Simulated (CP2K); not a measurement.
# NEXAFS of methyloxirane from linear-response TDDFT

Wanted: line positions and strengths at the O K edge of methyloxirane.

Calculated with CP2K 2026.2; linear-response TDDFT with core-valence separation, all-electron GAPW.

### Step 1. Set-up

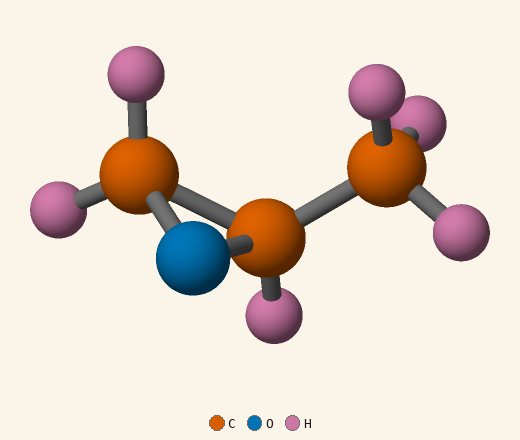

The cell as given, tilted (carbon orange, oxygen blue, hydrogen pink).

Bond lengths: C1–C2 1.487 Å, C2–C3 1.505 Å, C2–O4 1.432 Å, C3–O4 1.436 Å, C1–H5 1.095 Å, C1–H6 1.094 Å, C1–H7 1.094 Å, C2–H8 1.081 Å, C3–H9 1.083 Å, C3–H10 1.083 Å. Angles: C1–C2–C3 121.3°, C1–C2–O4 114.5°, C1–C2–H8 113.7°, C3–C2–O4 58.5°, C3–C2–H8 119.3°, O4–C2–H8 118.2°, C2–C1–H5 112.1°, C2–C1–H6 110.2°, C2–C1–H7 110.1°, H5–C1–H6 108.1°, H5–C1–H7 108.1°, H6–C1–H7 108.2°, C2–C3–O4 58.2°, C2–C3–H9 119.1°.

### Step 2. Relaxing the start structure

The start structure is a rough guess, built from the bonding pattern.

run.inp reads:

```
&GLOBAL
  PROJECT mol
  RUN_TYPE GEO_OPT
  PRINT_LEVEL LOW
  PREFERRED_DIAG_LIBRARY SCALAPACK
&END GLOBAL
&MOTION
  &GEO_OPT
    OPTIMIZER BFGS
    MAX_ITER 60
    MAX_FORCE 6.0E-4
    MAX_DR 6.0E-3
    RMS_DR 3.0E-3
  &END GEO_OPT
&END MOTION
&FORCE_EVAL
  &DFT
    BASIS_SET_FILE_NAME BASIS_MOLOPT_UZH
    POTENTIAL_FILE_NAME POTENTIAL_UZH
    CHARGE 0
    &MGRID
      CUTOFF 320
      REL_CUTOFF 40
    &END MGRID
    &SCF
      EPS_SCF 1.0E-6
      MAX_SCF 60
    &END SCF
    &XC
      &XC_FUNCTIONAL PBE
      &END XC_FUNCTIONAL
    &END XC
  &END DFT
  &SUBSYS
    &CELL
      ABC 11 11 11
      PERIODIC XYZ
    &END CELL
    &TOPOLOGY
      &CENTER_COORDINATES
      &END CENTER_COORDINATES
    &END TOPOLOGY
    &COORD
      C    -1.181000   -0.064300    0.371400
      C     0.045800    0.475600   -0.271600
      C     1.330300   -0.307800   -0.286600
      O     1.111900    0.770100    0.637200
      H    -0.947700   -0.741600    1.199600
      H    -1.792900    0.754100    0.762900
      H    -1.777500   -0.615800   -0.361700
      H    -0.155200    1.179100   -1.067700
      H     1.337800   -1.314100    0.112500
      H     2.028400   -0.135200   -1.095900
    &END COORD
    &KIND C
      BASIS_SET TZV2P-MOLOPT-PBE-GTH-q4
      POTENTIAL GTH-PBE-q4
    &END KIND
    &KIND O
      BASIS_SET TZV2P-MOLOPT-PBE-GTH-q6
      POTENTIAL GTH-PBE-q6
    &END KIND
    &KIND H
      BASIS_SET TZV2P-MOLOPT-PBE-GTH-q1
      POTENTIAL GTH-PBE-q1
    &END KIND
  &END SUBSYS
&END FORCE_EVAL
```

On the command line:

```console
$ OMP_NUM_THREADS=2 cp2k.psmp -i run.inp -o run.out
```

Numbers of over 12 decimals in the logs are rounded to 6 here.

What it wrote:

```text
 [... set-up and first SCF ...]
    14 DIIS/Diag.  0.11E-05    0.5     0.00000058       -36.6143390262 -3.62E-12
  *** SCF run converged in    14 steps ***
  Electronic density on regular grids:        -23.9999999959        0.0000000041
  Core density on regular grids:               23.9999999984       -0.0000000016
  Total charge density on r-space grids:        0.0000000025
  Total charge density g-space grids:           0.0000000025
  Overlap energy of the core charge distribution:               2.08787e-06
[...]
Total charge density on r-space grids:        0.0000000879
  Total charge density g-space grids:           0.0000000879
  Overlap energy of the core charge distribution:               1.65461e-06
  Self energy of the core charge distribution:                -89.974636
  Core Hamiltonian energy:                                     27.310082
  Hartree energy:                                              36.915654
  Exchange-correlation energy:                                -10.868578
  Total energy:                                               -36.617476
 ENERGY| Total FORCE_EVAL ( QS ) energy [hartree]            -36.617476
```

Elapsed: 77 s, on 2 threads of Arm Neoverse V1, shared host; peak memory 0.75 GiB; 2.4 min of CPU time.

The optimisation converged. Bond lengths (Å): C1–C2 1.503, C2–C3 1.473, C2–O4 1.455, C3–O4 1.451, C–H 1.094 to 1.100.

### Step 3. O K edge, PBEh(45%), aug-cc-pVDZ

One atom of each bonding pattern is excited: O4 (bonded to 2 C).

run.inp reads:

```
&GLOBAL
  PROJECT mol
  RUN_TYPE ENERGY
  PRINT_LEVEL LOW
  PREFERRED_DIAG_LIBRARY SCALAPACK
&END GLOBAL
&FORCE_EVAL
  &DFT
    BASIS_SET_FILE_NAME EMSL_BASIS_SETS
    POTENTIAL_FILE_NAME POTENTIAL
    AUTO_BASIS RI_XAS MEDIUM
    CHARGE 0
    &MGRID
      CUTOFF 300
      REL_CUTOFF 50
      NGRIDS 5
    &END MGRID
    &QS
      METHOD GAPW
    &END QS
    &POISSON
      PERIODIC NONE
      PSOLVER WAVELET
    &END POISSON
    &SCF
      SCF_GUESS ATOMIC
      EPS_SCF 1.0E-07
      MAX_SCF 60
    &END SCF
    &XC
      &XC_FUNCTIONAL
        &HYB_GGA_XC_PBEH
          _BETA 0.45
        &END HYB_GGA_XC_PBEH
      &END XC_FUNCTIONAL
      &HF
        FRACTION 0.45
        &MEMORY
          MAX_MEMORY 4800
        &END MEMORY
      &END HF
    &END XC
    &XAS_TDP
      &DONOR_STATES
        DEFINE_EXCITED BY_INDEX
        ATOM_LIST 4
        STATE_TYPES 1s
        N_SEARCH 4
        LOCALIZE
      &END DONOR_STATES
      TAMM_DANCOFF T
      N_EXCITED 30
      GRID O 150 200
      &KERNEL
        RI_REGION 3
        &XC_FUNCTIONAL
          &HYB_GGA_XC_PBEH
            _BETA 0.45
          &END HYB_GGA_XC_PBEH
        &END XC_FUNCTIONAL
        &EXACT_EXCHANGE
          FRACTION 0.45
        &END EXACT_EXCHANGE
      &END KERNEL
    &END XAS_TDP
    &LOCALIZE
    &END LOCALIZE
  &END DFT
  &SUBSYS
    &CELL
      ABC 12 12 12
      PERIODIC NONE
    &END CELL
    &TOPOLOGY
      &CENTER_COORDINATES
      &END CENTER_COORDINATES
    &END TOPOLOGY
    &COORD
      C    -1.200883   -0.067522    0.372709
      C     0.051417    0.455129   -0.274275
      C     1.305536   -0.316831   -0.309470
      O     1.149433    0.785814    0.620898
      H    -0.950400   -0.762325    1.185079
      H    -1.792144    0.757497    0.794519
      H    -1.829835   -0.594568   -0.359625
      H    -0.094153    1.198007   -1.067319
      H     1.331852   -1.310260    0.149152
      H     2.029176   -0.144941   -1.111669
    &END COORD
    &KIND C
      BASIS_SET aug-cc-pVDZ
      POTENTIAL ALL
    &END KIND
    &KIND O
      BASIS_SET aug-cc-pVDZ
      POTENTIAL ALL
    &END KIND
    &KIND H
      BASIS_SET aug-cc-pVDZ
      POTENTIAL ALL
    &END KIND
  &END SUBSYS
&END FORCE_EVAL
```

What it wrote:

```text
[banner, memory and clock lines left out]
 [... set-up lines ...]
 [... banner ...]
 TOTAL NUMBERS AND MAXIMUM NUMBERS
  Total number of            - Atomic kinds:                                   3
                             - Atoms:                                         10
                             - Shell sets:                                    62
                             - Shells:                                        66
                             - Primitive Cartesian functions:                110
                             - Cartesian basis functions:                    154
                             - Spherical basis functions:                    146
  Maximum angular momentum of the orbital basis functions:                     2
 SCF PARAMETERS         Density guess:                                    ATOMIC
                        max_scf:                                              60
                        max_scf_history:                                       0
                        max_diis:                                              4
                        eps_scf:                                        1.00E-07
                        eps_scf_history:                                0.00E+00
                        eps_diis:                                       1.00E-01
                        eps_eigval:                                     1.00E-05
                        level_shift [a.u.]:                             0.000000
                        Mixing method:                           DIRECT_P_MIXING
                        No outer SCF
 Extrapolation method: initial_guess
 Number of electrons:                                                         32
 Number of occupied orbitals:                                                 16
 Number of molecular orbitals:                                                16
 Number of orbital functions:                                                146
 Number of independent orbital functions:                                    146
 SCF WAVEFUNCTION OPTIMIZATION
  Step     Update method      Time    Convergence         Total energy    Change
     1 P_Mix/Diag. 0.40E+00    7.5     0.54814213      -193.9190228204 -1.94E+02
     2 P_Mix/Diag. 0.40E+00    1.8     0.29739710      -193.3630211468  5.56E-01
     3 P_Mix/Diag. 0.40E+00    1.8     0.16899110      -193.1284739052  2.35E-01
     4 P_Mix/Diag. 0.40E+00    1.8     0.10716887      -193.0255676159  1.03E-01
     5 P_Mix/Diag. 0.40E+00    1.7     0.06776894      -192.9778501496  4.77E-02
     6 DIIS/Diag.  0.44E-02    1.7     0.05271043      -192.9544057437  2.34E-02
     7 DIIS/Diag.  0.11E-02    1.7     0.00135013      -192.9268972843  2.75E-02
     8 DIIS/Diag.  0.20E-02    1.7     0.00348274      -192.9268939175  3.37E-06
     9 DIIS/Diag.  0.19E-03    1.7     0.00023243      -192.9268989482 -5.03E-06
    10 DIIS/Diag.  0.11E-03    1.7     0.00021434      -192.9268989757 -2.76E-08
    11 DIIS/Diag.  0.11E-04    1.8     0.00000962      -192.9268990075 -3.17E-08
    12 DIIS/Diag.  0.68E-05    1.7     0.00000333      -192.9268990077 -2.41E-10
    13 DIIS/Diag.  0.49E-05    1.8     0.00000170      -192.9268990077 -2.13E-11
    14 DIIS/Diag.  0.10E-05    1.7     0.00000044      -192.9268990078 -1.10E-11
    15 DIIS/Diag.  0.33E-06    1.7     0.00000012      -192.9268990078 -8.24E-13
    16 DIIS/Diag.  0.11E-06    1.7     0.00000005      -192.9268990078  1.14E-13
  *** SCF run converged in    16 steps ***
  Electronic density on regular grids:        -24.5313915305        7.4686084695
  Core density on regular grids:               32.0000000000       -0.0000000000
  Hard and soft densities (Lebedev):         -161.5865886021     -154.1179799143
  Total Rho_soft + Rho1_hard - Rho1_soft      -32.0000002182
  Total charge density (r-space):              -0.0000002182
  Total Rho_soft + Rho0_soft (g-space):        -0.0000002766
  Overlap energy of the core charge distribution:               4.73266e-06
  Self energy of the core charge distribution:               -168.711204
  Core Hamiltonian energy:                                    -25.605411
  Hartree energy:                                              60.245874
  Exchange-correlation energy:                                 -6.617443
  Hartree-Fock Exchange energy:                               -11.638383
  GAPW| Exc from hard and soft atomic rho1:                    -8.611072
  GAPW| local Eh = 1 center integrals:                        -31.989264
  Total energy:                                              -192.926899
  !===========================================================================!
  !                              XAS TDP                                      !
  !    Starting TDDFPT driven X-rays absorption spectroscopy calculations     !
  !===========================================================================!
  # Create and initialize the XAS_TDP environment
 LOCALIZE| The spread relative to a set of orbitals is computed
 LOCALIZE| Orbitals to be localized: Those with index between          1 and        4
 LOCALIZE| Spread defined by the Berry phase operator
 LOCALIZE| Optimal unitary transformation generated by Jacobi algorithm
  XAS_TDP| Reference calculation: Restricted Closed-Shell Kohn-Sham
  XAS_TDP| Tamm-Dancoff Approximation (TDA): On
  XAS_TDP| Transition Dipole Representation: VELOCITY
  XAS_TDP| EPS_PGF_XAS: 1.0E-05 (= EPS_PGF_ORB)
  XAS_TDP| EPS_FILTER: 1.0E-10
  XAS_TDP| Radial Grid(s) Info: Kind,  na,  nr
                                   O, 150, 200
  XAS_TDP| RI Region's Radius:  3.00 Ang
  XAS_TDP| XC Kernel Functional(s) used for the kernel:
 [... set-up lines ...]
  XAS_TDP| Exact Exchange Kernel: Yes
  EXACT_EXCHANGE| Scale: 0.450
  EXACT_EXCHANGE| Potential : Coulomb
  EXACT_EXCHANGE| EPS_SCREENING: 1.0E-08
  XAS_TDP| Overlap matrix occupation:  1.00
  # Localizing core orbitals for better identification
    Spread Functional     sum_in -w_i ln(|z_in|^2)    sum_in w_i(1-|z_in|^2)
                          sum_in w_i(1-|z_in|^2)/n
    Initial Spread (Berry) :                 0.3588690335        0.3584342892
                                             0.0896085723
    Localization by iterative Jacobi rotation
    Localization  for spin   1 converged in      2 iterations
    Spread Functional     sum_in -w_i ln(|z_in|^2)    sum_in w_i(1-|z_in|^2)
                          sum_in w_i(1-|z_in|^2)/n
    Total Spread (Berry) :                   0.3486710739        0.3482631426
                                             0.0870657857
  # Diagonalize localized MOs wrt the KS matrix in the subspace of each excited
    atom for better donor state identification.
  # Assign the relevant subset of the    4  lowest energy MOs to excited atoms
                    Associated    Associated        Distance to   MO spread (Ang^2)
  Spin  MO index    atom index     atom kind    MO center (Ang)   -w_i ln(|z_ij|^2)
     1         1             4             O          1.333E-04           1.497E-02
  # Integrating the xc kernel on the atomic grids ...
      Excited atom, natoms in RI_REGION:
                 4                    9
  # Computing the RI 3-center Coulomb integrals ...
  # Computing the RI 3-center Exchange integrals for batch    1(/   1) of 1 atoms of kind: O
  # Start of calculations for donor state of type 1s for atom   4 of kind O
    The following localized MO(s) have been associated with the donor state(s)
    based on the overlap with the components of a minimal STO basis:
                                             Spin   MO index     overlap(sum)
                                                1          1          0.99668
    The next best overlap for spin 1 is 0.00000 for MO with index    1
    Mulliken population analysis retricted to the associated MO(s) yields:
                                                  Spin  MO index     charge
                                                     1         1      0.997
    Calculations done:
    First singlet XAS excitation energy (eV):                530.680322
  !===========================================================================!
  !     End of TDDFPT driven X-rays absorption spectroscopy calculations      !
  !===========================================================================!
 ENERGY| Total FORCE_EVAL ( QS ) energy [hartree]           -192.926899
```

It took 39 s on 2 threads; peak memory 1.4 GiB; 69 s of CPU time.

146 basis functions. The leading line of an atom is its first one with 35 % of the strongest within 2.5 eV of its lowest line over the strength cut. The first lines with a strength over 0.0015, states within 0.01 eV together:

```
              atom  energy (eV)  states  strength, one atom
O4 (bonded to 2 C)       530.68       1              0.0370
                         531.16       1              0.0424
                         533.10       1              0.0052
                         533.99       1              0.0076
                         534.13       1              0.0020
                         534.38       1              0.0065
                         534.96       1              0.0016
```

On this uncorrected scale the thresholds (GW2X ionisation energy less its shift, from the run below) lie at O4 533.4 eV; lines above them are discretised continuum.

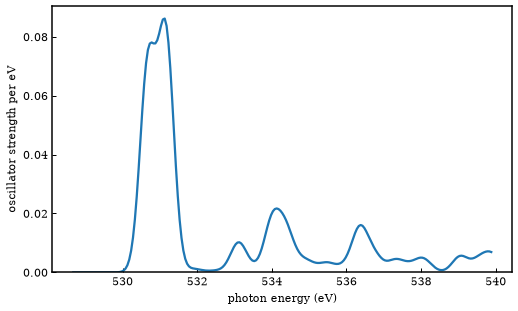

The O K spectrum of all atoms, Gaussian full width 0.5 eV.

### Step 4. GW2X correction, O K edge

Changed: GW2X switched on. The orbitals of the earlier run with this functional and basis are copied in, so most of the SCF is skipped.

run.inp, as its differences from that of step 3:

```diff
@@ -25,3 +25,3 @@
     &SCF
-      SCF_GUESS ATOMIC
+      SCF_GUESS RESTART
       EPS_SCF 1.0E-07
@@ -64,2 +64,4 @@
       &END KERNEL
+      &GW2X
+      &END GW2X
     &END XAS_TDP
```

What it wrote:

```text
 [... SCF ...]
 Total energy:                                              -192.926899
 [...]
  # Start of calculations for donor state of type 1s for atom   4 of kind O
    The following localized MO(s) have been associated with the donor state(s)
    based on the overlap with the components of a minimal STO basis:
                                             Spin   MO index     overlap(sum)
                                                1          1          0.99668
    The next best overlap for spin 1 is 0.00000 for MO with index    1
    Mulliken population analysis retricted to the associated MO(s) yields:
                                                  Spin  MO index     charge
                                                     1         1      0.997
    - GW2X correction for donor MO with spin  1 and MO index    1:
                             iteration                convergence (eV)
                                     1                       17.038073
                                     2                        4.734221
                                     3                        0.129718
                                     4                        0.000080
      Final GW2X shift for this donor MO (eV):   4.618085
    Calculations done:
    First singlet XAS excitation energy (eV):                535.298405
    Ionization potentials for XPS (GW2X):                    537.976661
  !===========================================================================!
  !     End of TDDFPT driven X-rays absorption spectroscopy calculations      !
  !===========================================================================!
 ENERGY| Total FORCE_EVAL ( QS ) energy [hartree]           -191.923074
```

Wall time 14 s (2 threads); peak memory 1.3 GiB.

The closing ENERGY line (-191.923 Ha) differs from the SCF total energy (-192.927 Ha); it is printed after the GW2X step and isn't used here.

Against PBEh(45%) in aug-cc-pVDZ, the leading line moves by +4.62 eV, to 535.30 eV.

```
atom  GW2X shift (eV)  core ionisation energy (eV)  leading line (eV)  term value (eV)
  O4             4.62                       537.98             535.30             2.68
```

### Step 5. Another functional, O K edge

Changed: functional from PBEh(45%) to PBEh(60%).

run.inp, as its differences from that of step 3:

```diff
@@ -32,3 +32,3 @@
         &HYB_GGA_XC_PBEH
-          _BETA 0.45
+          _BETA 0.60
         &END HYB_GGA_XC_PBEH
@@ -36,3 +36,3 @@
       &HF
-        FRACTION 0.45
+        FRACTION 0.6
         &MEMORY
@@ -57,3 +57,3 @@
           &HYB_GGA_XC_PBEH
-            _BETA 0.45
+            _BETA 0.60
           &END HYB_GGA_XC_PBEH
@@ -61,3 +61,3 @@
         &EXACT_EXCHANGE
-          FRACTION 0.45
+          FRACTION 0.6
         &END EXACT_EXCHANGE
```

What it wrote:

```text
 [... SCF ...]
 Total energy:                                              -192.941784
 [...]
  # Start of calculations for donor state of type 1s for atom   4 of kind O
    The following localized MO(s) have been associated with the donor state(s)
    based on the overlap with the components of a minimal STO basis:
                                             Spin   MO index     overlap(sum)
                                                1          1          0.99710
    The next best overlap for spin 1 is 0.00000 for MO with index    1
    Mulliken population analysis retricted to the associated MO(s) yields:
                                                  Spin  MO index     charge
                                                     1         1      0.997
    Calculations done:
    First singlet XAS excitation energy (eV):                536.371366
  !===========================================================================!
  !     End of TDDFPT driven X-rays absorption spectroscopy calculations      !
  !===========================================================================!
 ENERGY| Total FORCE_EVAL ( QS ) energy [hartree]           -192.941784
```

Elapsed: 37 s, on 2 threads; peak memory 1.4 GiB; 66 s of CPU time.

Against PBEh(45%) in aug-cc-pVDZ, the leading line moves by +5.69 eV, to 536.37 eV; the strength of O4's goes from 0.0370 to 0.0478.

(Continued in part 2 of 2.)

[Banner, clock and machine lines of the logs are left out without a mark of their own.]

[Logs are printed without paths, hosts, clocks, repeated set-up lines and the standing remarks that a program may print on its own settings, such as how far it seeks lower states.]

[Hosts, paths, dates, database ids (printed as entryN), source tags and the programs' standing remarks are cut or masked in the printed files.]
